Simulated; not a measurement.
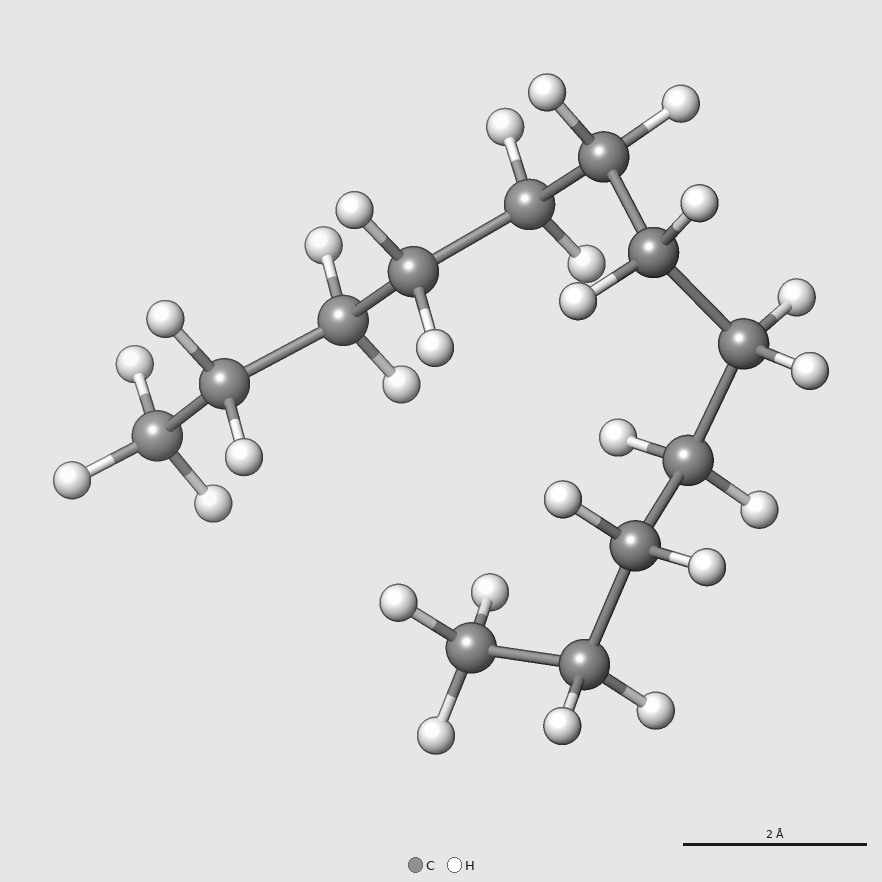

The structure as it stands in the input.

The calculation was set up as follows.

```yaml
crystal:
  periodic: [false, false, false]
  atoms:
    - {symbol: C, position_ang: [-4.245408, -0.723603, 0.204712]}
    - {symbol: C, position_ang: [-3.044700, 0.074834, 0.680636]}
    - {symbol: C, position_ang: [-2.183943, 0.591776, -0.459691]}
    - {symbol: C, position_ang: [-0.954097, 1.352559, 0.004158]}
    - {symbol: C, position_ang: [-0.127956, 1.908613, -1.143840]}
    - {symbol: C, position_ang: [1.130871, 2.650560, -0.712880]}
    - {symbol: C, position_ang: [2.179794, 1.836082, 0.040663]}
    - {symbol: C, position_ang: [2.786966, 0.670298, -0.743735]}
    - {symbol: C, position_ang: [2.072466, -0.672618, -0.613506]}
    - {symbol: C, position_ang: [2.195951, -1.301684, 0.766304]}
    - {symbol: C, position_ang: [1.531975, -2.667801, 0.886373]}
    - {symbol: C, position_ang: [0.016251, -2.630321, 0.775766]}
    - {symbol: H, position_ang: [-4.890265, -0.119546, -0.440010]}
    - {symbol: H, position_ang: [-3.931097, -1.598089, -0.372186]}
    - {symbol: H, position_ang: [-4.851496, -1.078595, 1.041440]}
    - {symbol: H, position_ang: [-3.381508, 0.922091, 1.289331]}
    - {symbol: H, position_ang: [-2.429994, -0.546313, 1.341835]}
    - {symbol: H, position_ang: [-1.870057, -0.252748, -1.086985]}
    - {symbol: H, position_ang: [-2.790417, 1.236420, -1.108633]}
    - {symbol: H, position_ang: [-0.340520, 0.688554, 0.623148]}
    - {symbol: H, position_ang: [-1.259439, 2.177182, 0.660960]}
    - {symbol: H, position_ang: [-0.753971, 2.594917, -1.726073]}
    - {symbol: H, position_ang: [0.134717, 1.097944, -1.832857]}
    - {symbol: H, position_ang: [1.605061, 3.081069, -1.602835]}
    - {symbol: H, position_ang: [0.837888, 3.501957, -0.086582]}
    - {symbol: H, position_ang: [2.982763, 2.524870, 0.321583]}
    - {symbol: H, position_ang: [1.765973, 1.475635, 0.987828]}
    - {symbol: H, position_ang: [2.840614, 0.949809, -1.802651]}
    - {symbol: H, position_ang: [3.825014, 0.526553, -0.422376]}
    - {symbol: H, position_ang: [1.017867, -0.565074, -0.878887]}
    - {symbol: H, position_ang: [2.497596, -1.367752, -1.347649]}
    - {symbol: H, position_ang: [1.769577, -0.633552, 1.524370]}
    - {symbol: H, position_ang: [3.260124, -1.396483, 1.012739]}
    - {symbol: H, position_ang: [1.807296, -3.111826, 1.848706]}
    - {symbol: H, position_ang: [1.940046, -3.334769, 0.117611]}
    - {symbol: H, position_ang: [-0.416210, -3.624456, 0.910512]}
    - {symbol: H, position_ang: [-0.413700, -1.976442, 1.540128]}
    - {symbol: H, position_ang: [-0.314008, -2.260050, -0.197425]}
basis:
  gaussian: {orbitals: 6-31G}
hamiltonian: {xc: {name: wB97}}
scf: {lower_state_search: off}
output: {forces: true}
```

Command:

```sh
dft run in.yaml --threads 11 --pin off --events-out ev --progress --plain --max-ram 174080MiB --backend cpu
```

Output (its end):

```
mean field -12864.47533182 eV, -472.7607485898 hartree, gradient 4.0e-6 eV, S^2 0.000000; 0 other end points of the search recorded, 0 dependent functions left out
the calculation of the forces begins
reference -12864.47532001 eV, -472.7607481559 hartree; 49, 49 occupied and 111, 111 virtual orbitals, 2356 factors
Total energy: -12864.47532001 eV, -472.7607481559 hartree
Atom 0 at    -4.245408    -0.723603     0.204712 Å, force    -0.201827    -0.133502    -0.088012 eV/Å
Atom 1 at    -3.044700     0.074834     0.680636 Å, force     0.026806     0.051919     0.270494 eV/Å
Atom 2 at    -2.183943     0.591776    -0.459691 Å, force    -0.079224    -0.043657    -0.289761 eV/Å
Atom 3 at    -0.954097     1.352559     0.004158 Å, force     0.061232     0.069137     0.269685 eV/Å
Atom 4 at    -0.127956     1.908613    -1.143840 Å, force    -0.052021    -0.034332    -0.256885 eV/Å
Atom 5 at     1.130871     2.650560    -0.712880 Å, force     0.038250     0.242959    -0.050182 eV/Å
Atom 6 at     2.179794     1.836082     0.040663 Å, force     0.062718     0.012789     0.207379 eV/Å
Atom 7 at     2.786966     0.670298    -0.743735 Å, force     0.172529     0.061323    -0.127761 eV/Å
Atom 8 at     2.072466    -0.672618    -0.613506 Å, force    -0.110157    -0.123011    -0.190802 eV/Å
Atom 9 at     2.195951    -1.301684     0.766304 Å, force     0.127325     0.121007     0.210470 eV/Å
Atom 10 at     1.531975    -2.667801     0.886373 Å, force     0.128674    -0.232736     0.029588 eV/Å
Atom 11 at     0.016251    -2.630321     0.775766 Å, force    -0.234786     0.000700    -0.010990 eV/Å
Atom 12 at    -4.890265    -0.119546    -0.440010 Å, force    -0.076213     0.092296    -0.082997 eV/Å
Atom 13 at    -3.931097    -1.598089    -0.372186 Å, force     0.055658    -0.112657    -0.074644 eV/Å
Atom 14 at    -4.851496    -1.078595     1.041440 Å, force    -0.070966    -0.040219     0.108292 eV/Å
Atom 15 at    -3.381508     0.922091     1.289331 Å, force    -0.046670     0.126870     0.085363 eV/Å
Atom 16 at    -2.429994    -0.546313     1.341835 Å, force     0.123957    -0.116940     0.105039 eV/Å
Atom 17 at    -1.870057    -0.252748    -1.086985 Å, force     0.067073    -0.160593    -0.096809 eV/Å
Atom 18 at    -2.790417     1.236420    -1.108633 Å, force    -0.097981     0.106451    -0.093598 eV/Å
Atom 19 at    -0.340520     0.688554     0.623148 Å, force     0.136077    -0.163154     0.120267 eV/Å
Atom 20 at    -1.259439     2.177182     0.660960 Å, force    -0.049319     0.134447     0.098559 eV/Å
Atom 21 at    -0.753971     2.594917    -1.726073 Å, force    -0.105503     0.108791    -0.081181 eV/Å
Atom 22 at     0.134717     1.097944    -1.832857 Å, force     0.054876    -0.144106    -0.108168 eV/Å
Atom 23 at     1.605061     3.081069    -1.602835 Å, force     0.075369     0.057507    -0.137698 eV/Å
Atom 24 at     0.837888     3.501957    -0.086582 Å, force    -0.055789     0.123470     0.099188 eV/Å
Atom 25 at     2.982763     2.524870     0.321583 Å, force     0.130186     0.108209     0.044988 eV/Å
Atom 26 at     1.765973     1.475635     0.987828 Å, force    -0.088991    -0.073807     0.159454 eV/Å
Atom 27 at     2.840614     0.949809    -1.802651 Å, force    -0.005013     0.050456    -0.169201 eV/Å
Atom 28 at     3.825014     0.526553    -0.422376 Å, force     0.165454    -0.030136     0.054511 eV/Å
Atom 29 at     1.017867    -0.565074    -0.878887 Å, force    -0.223176     0.029947    -0.038913 eV/Å
Atom 30 at     2.497596    -1.367752    -1.347649 Å, force     0.065559    -0.112483    -0.110523 eV/Å
Atom 31 at     1.769577    -0.633552     1.524370 Å, force    -0.090167     0.115513     0.122054 eV/Å
Atom 32 at     3.260124    -1.396483     1.012739 Å, force     0.167445    -0.013147     0.031202 eV/Å
Atom 33 at     1.807296    -3.111826     1.848706 Å, force     0.037403    -0.064093     0.139907 eV/Å
Atom 34 at     1.940046    -3.334769     0.117611 Å, force     0.057861    -0.087387    -0.119135 eV/Å
Atom 35 at    -0.416210    -3.624456     0.910512 Å, force    -0.054466    -0.129332     0.017302 eV/Å
Atom 36 at    -0.413700    -1.976442     1.540128 Å, force    -0.063281     0.124863     0.130924 eV/Å
Atom 37 at    -0.314008    -2.260050    -0.197425 Å, force    -0.048906     0.076640    -0.177408 eV/Å
Dipole moment:     0.016884    -0.002587     0.006573 e Å
Checks for a lower state left out: stability, starts, cluster_reference, orbital_swaps, neighbouring_geometries, increment
```

Self-consistency was reached.

Time and hardware: the calculation behind this (38 atoms in its input) took 3.2 s of wall time on 11 threads of AMD EPYC 7R13. The host was shared, and the program was a development build.
